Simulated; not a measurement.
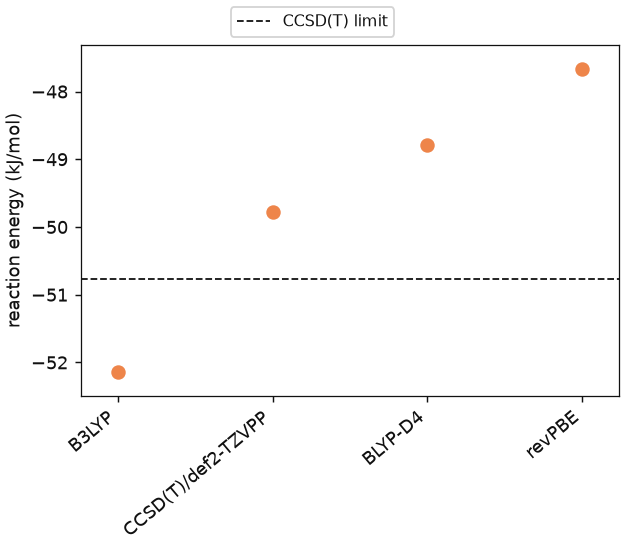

Electronic reaction energy of BBrCl₂ (ClB(Cl)Br) + AlH₃S ([AlH2][SH]) → BHSCl₂ (SB(Cl)Cl) + AlH₂Br ([AlH2][Br]) (SMILES in brackets) at several levels (functionals in def2-TZVPP unless a basis is named), isolated molecules at PBE0-D4 triple-zeta geometries, minima by their frequencies, no zero-point or thermal terms. The line is frozen-core CCSD(T) at the basis limit (MP2 extrapolated from triple and quadruple zeta, plus CCSD(T) less MP2 in a smaller set). No dispersion term is added to B3LYP and revPBE. The distance of CCSD(T)/def2-TZVPP to the limit includes basis error.

Q: What do zero-point energy and temperature add?

A: Zero-point change 2.3 kJ/mol; at 298.15 K and 1 bar the CCSD(T) limit plus thermal terms gives an enthalpy of reaction of −48.9 and a free energy of −48.1 kJ/mol (harmonic PBE0-D4 modes, ideal gas).

Q: Which level comes closest to the line (CCSD(T) limit), and which misses most?

A: Closest CCSD(T)/def2-TZVPP (−49.8 kJ/mol), against −50.8 kJ/mol; farthest revPBE (−47.7 kJ/mol).

Caveats: no scalar relativity up to krypton; outer-core shells are correlated without core-valence functions, which makes the correlated values less sure.
